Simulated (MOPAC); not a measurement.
# C2H8S2Si (Si(SH)2Me2) at PM6-D3 (COSMO ε = 3, solvent radius 3 angstrom, surface segments 252)

What is the energy difference between two shapes of C2H8S2Si (Si(SH)2Me2) at PM6-D3 (COSMO ε = 3, solvent radius 3 angstrom, surface segments 252)? 

Program for the calculation: MOPAC 23.2.5.

6 further runs of the same task are left out: 6 set aside as unsound or not needed.

### 1 The structure to begin with

C2H8S2Si has 13 atoms, charge 0, and is taken as a singlet. SMILES: `C[Si](C)(S)S`. The shape is that of a GFN2-xTB optimisation. This is one conformer, not always the lowest.

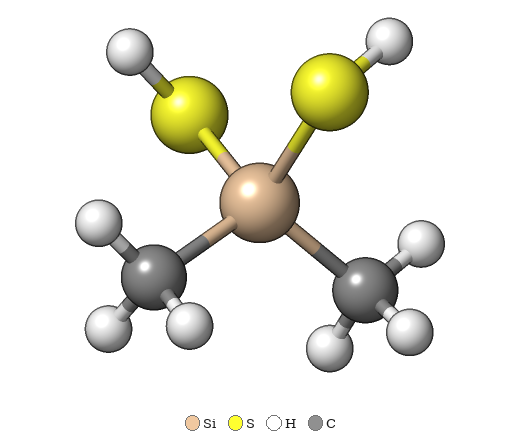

Viewed from a chosen angle; silicon light orange, sulfur yellow, hydrogen white, carbon grey.

### 2 Energy and one-electron properties at PM6-D3 (COSMO ε = 3, solvent radius 3 angstrom, surface segments 252)

mol.xyz reads:

```xyz
13
C2H8S2Si properties
Si     0.188190    -0.001500     0.133630
S      0.188540     0.063220     2.308380
H      0.939990    -1.013340     2.480970
S      2.239100    -0.081400    -0.589340
H      2.662330     0.986280     0.070430
C     -0.658490     1.599280    -0.427270
H     -0.188340     2.472780     0.017080
H     -1.703140     1.603540    -0.131770
H     -0.612280     1.707250    -1.506950
C     -0.637330    -1.589570    -0.490780
H     -1.647410    -1.681500    -0.102550
H     -0.080270    -2.472040    -0.186960
H     -0.690910    -1.592980    -1.574890
```

mol.mop reads:

```
PM6-D3 RSOLV=3.0 BONDS PRTINT DENSITY NSPA=252 1SCF EPS=3 AUX(PRECISION=9) THREADS=1
C2H8S2Si properties

Si  0.18819 1 -0.00150 1  0.13363 1
S   0.18854 1  0.06322 1  2.30838 1
H   0.93999 1 -1.01334 1  2.48097 1
S   2.23910 1 -0.08140 1 -0.58934 1
H   2.66233 1  0.98628 1  0.07043 1
C  -0.65849 1  1.59928 1 -0.42727 1
H  -0.18834 1  2.47278 1  0.01708 1
H  -1.70314 1  1.60354 1 -0.13177 1
H  -0.61228 1  1.70725 1 -1.50695 1
C  -0.63733 1 -1.58957 1 -0.49078 1
H  -1.64741 1 -1.68150 1 -0.10255 1
H  -0.08027 1 -2.47204 1 -0.18696 1
H  -0.69091 1 -1.59298 1 -1.57489 1
```

Launch:

```console
$ obabel mol.xyz -omop -xk "PM6-D3 RSOLV=3.0 BONDS PRTINT DENSITY NSPA=252 1SCF EPS=3 AUX(PRECISION=9) THREADS=1" -O mol.mop
$ mopac mol.mop
```

mol.out:

```text
MOPAC v23.2.5
PM6-D3 CALCULATION RESULTS
[...]
           Empirical Formula: C2 H8 Si S2  =    13 atoms
      MOLECULAR POINT GROUP   :   C2
[...]
     SCF FIELD WAS ACHIEVED
[...]
          FINAL HEAT OF FORMATION =        -61.81843 KCAL/MOL =    -258.64830 KJ/MOL
          VAN DER WAALS AREA      =        214.73 SQUARE ANGSTROMS
          DIELECTRIC ENERGY       =         -0.26183 EV
          COSMO AREA              =        214.73 SQUARE ANGSTROMS
          COSMO VOLUME            =        225.48 CUBIC ANGSTROMS
          IONIZATION POTENTIAL    =          9.108441 EV
          HOMO LUMO ENERGIES (EV) =         -9.108 -0.201
          NO. OF FILLED LEVELS    =         16
          MOLECULAR WEIGHT        =        124.2907         POINT GROUP:  C2
[...]
                             CARTESIAN COORDINATES
   1   Si        0.188190000    -0.001500000     0.133630000
   2    S        0.188540000     0.063220000     2.308380000
   3    H        0.939990000    -1.013340000     2.480970000
   4    S        2.239100000    -0.081400000    -0.589340000
   5    H        2.662330000     0.986280000     0.070430000
   6    C       -0.658490000     1.599280000    -0.427270000
   7    H       -0.188340000     2.472780000     0.017080000
   8    H       -1.703140000     1.603540000    -0.131770000
   9    H       -0.612280000     1.707250000    -1.506950000
  10    C       -0.637330000    -1.589570000    -0.490780000
  11    H       -1.647410000    -1.681500000    -0.102550000
  12    H       -0.080270000    -2.472040000    -0.186960000
  13    H       -0.690910000    -1.592980000    -1.574890000
[...]
              NET ATOMIC CHARGES AND DIPOLE CONTRIBUTIONS
  ATOM NO.   TYPE          CHARGE      No. of ELECS.   s-Pop       p-Pop       d-Pop
    1         Si           0.756271        3.2437     1.12611     1.41693     0.70068
    2          S          -0.495023        6.4950     1.90897     4.47769     0.10837
    3          H           0.237137        0.7629     0.76286
    4          S          -0.499036        6.4990     1.90907     4.48149     0.10847
    5          H           0.236912        0.7631     0.76309
    6          C          -0.693344        4.6933     1.07603     3.61731
    7          H           0.191748        0.8083     0.80825
    8          H           0.190184        0.8098     0.80982
    9          H           0.193163        0.8068     0.80684
   10          C          -0.693221        4.6932     1.07598     3.61725
   11          H           0.192578        0.8074     0.80742
   12          H           0.191677        0.8083     0.80832
[...]
 DIPOLE           X         Y         Z       TOTAL
 POINT-CHG.    -1.245     0.008    -0.842     1.503
 HYBRID        -0.280     0.005    -0.205     0.347
 SUM           -1.525     0.013    -1.047     1.850
[...]
 * JOB ENDED NORMALLY *
[...]
```

Run time: 0.06 s. Hardware: 1 thread of Arm Neoverse N1, shared host.

Atomic charges (e):

```csv
atom,program's own
Si1,+0.756
S2,-0.495
H3,+0.237
S4,-0.499
H5,+0.237
C6,-0.693
H7,+0.192
H8,+0.190
H9,+0.193
C10,-0.693
H11,+0.193
H12,+0.192
H13,+0.191
```

### 3 The distorted shape, same level

mol.xyz reads:

```xyz
13
Si(SH)2Me2, PM6-D3
Si     0.255648     0.098356     0.320687
S      0.100539     0.178661     2.454965
H      0.960883    -0.965254     2.268123
S      2.082769    -0.242561    -0.684889
H      2.678559     0.996963    -0.012576
C     -0.750005     1.614793    -0.383983
H     -0.239808     2.523797    -0.109669
H     -1.688247     1.744229    -0.014670
H     -0.773300     1.722921    -1.369919
C     -0.634863    -1.609645    -0.572640
H     -1.796944    -1.831857    -0.193640
H     -0.124586    -2.464239    -0.259698
H     -0.656669    -1.766147    -1.597188
```

calc.mop reads:

```
DENSITY SINGLET PRTINT BONDS RSOLV=3.0 NSPA=252 EPS=3 CHARGE=0 1SCF PM6-D3 AUX(PRECISION=6) THREADS=1
Si(SH)2Me2, PM6-D3

Si  0.25565 1  0.09836 1  0.32069 1
S   0.10054 1  0.17866 1  2.45497 1
H   0.96088 1 -0.96525 1  2.26812 1
S   2.08277 1 -0.24256 1 -0.68489 1
H   2.67856 1  0.99696 1 -0.01258 1
C  -0.75001 1  1.61479 1 -0.38398 1
H  -0.23981 1  2.52380 1 -0.10967 1
H  -1.68825 1  1.74423 1 -0.01467 1
H  -0.77330 1  1.72292 1 -1.36992 1
C  -0.63486 1 -1.60964 1 -0.57264 1
H  -1.79694 1 -1.83186 1 -0.19364 1
H  -0.12459 1 -2.46424 1 -0.25970 1
H  -0.65667 1 -1.76615 1 -1.59719 1
```

Launch:

```console
$ obabel mol.xyz -omop -xk "DENSITY SINGLET PRTINT BONDS RSOLV=3.0 NSPA=252 EPS=3 CHARGE=0 1SCF PM6-D3 AUX(PRECISION=6) THREADS=1" -O calc.mop
$ mopac calc.mop
```

calc.out, shortened:

```text
MOPAC v23.2.5
PM6-D3 CALCULATION RESULTS
[...]
           Empirical Formula: C2 H8 Si S2  =    13 atoms
      MOLECULAR POINT GROUP   :   C1
[...]
     SCF FIELD WAS ACHIEVED
[...]
          FINAL HEAT OF FORMATION =        -13.72403 KCAL/MOL =     -57.42133 KJ/MOL
          VAN DER WAALS AREA      =        218.91 SQUARE ANGSTROMS
          DIELECTRIC ENERGY       =         -0.31391 EV
          COSMO AREA              =        218.91 SQUARE ANGSTROMS
          COSMO VOLUME            =        229.93 CUBIC ANGSTROMS
          IONIZATION POTENTIAL    =          9.362332 EV
          HOMO LUMO ENERGIES (EV) =         -9.362 -0.796
          NO. OF FILLED LEVELS    =         16
          MOLECULAR WEIGHT        =        124.2907         POINT GROUP:  C1
[...]
                             CARTESIAN COORDINATES
   1   Si        0.255650000     0.098360000     0.320690000
   2    S        0.100540000     0.178660000     2.454970000
   3    H        0.960880000    -0.965250000     2.268120000
   4    S        2.082770000    -0.242560000    -0.684890000
[...]
              NET ATOMIC CHARGES AND DIPOLE CONTRIBUTIONS
  ATOM NO.   TYPE          CHARGE      No. of ELECS.   s-Pop       p-Pop       d-Pop
    1         Si           0.713215        3.2868     1.15449     1.46115     0.67114
    2          S          -0.451779        6.4518     1.92887     4.40795     0.11496
    3          H           0.273080        0.7269     0.72692
    4          S          -0.475137        6.4751     1.92546     4.43838     0.11129
    5          H           0.289229        0.7108     0.71077
    6          C          -0.690499        4.6905     1.06195     3.62855
    7          H           0.177426        0.8226     0.82257
    8          H           0.176986        0.8230     0.82301
    9          H           0.176268        0.8237     0.82373
   10          C          -0.656980        4.6570     1.10684     3.55014
   11          H           0.167229        0.8328     0.83277
   12          H           0.145903        0.8541     0.85410
[...]
 DIPOLE           X         Y         Z       TOTAL
 POINT-CHG.     1.063     0.924     0.580     1.523
 HYBRID        -0.584    -0.011    -0.058     0.587
 SUM            0.479     0.913     0.522     1.156
[...]
 * JOB ENDED NORMALLY *
[...]
```

Run time: 0.06 s. Hardware: 1 thread of Arm Neoverse N1, shared host.

Atomic charges (e):

```csv
atom,program's own
Si1,+0.713
S2,-0.452
H3,+0.273
S4,-0.475
H5,+0.289
C6,-0.690
H7,+0.177
H8,+0.177
H9,+0.176
C10,-0.657
H11,+0.167
H12,+0.146
H13,+0.155
```

### 4 What came out

At PM6-D3 (COSMO ε = 3, solvent radius 3 angstrom, surface segments 252):

| quantity | value |
| --- | --- |
| first shape: dipole moment | 1.85 D |
| first shape: HOMO energy | -9.11 eV |
| first shape: LUMO energy | -0.20 eV |
| first shape: HOMO–LUMO gap | 8.91 eV |
| first shape: heat of formation | -61.8 kcal/mol |
| distorted shape: dipole moment | 1.16 D |
| distorted shape: HOMO energy | -9.36 eV |
| distorted shape: LUMO energy | -0.80 eV |
| distorted shape: HOMO–LUMO gap | 8.57 eV |
| distorted shape: heat of formation | -13.7 kcal/mol |
| energy change with the atoms displaced | 2.086 eV |

In words: With the atoms displaced the energy rises by 2.09 eV (48 kcal/mol). The first shape isn't relaxed at this level, so the change isn't measured from a minimum.
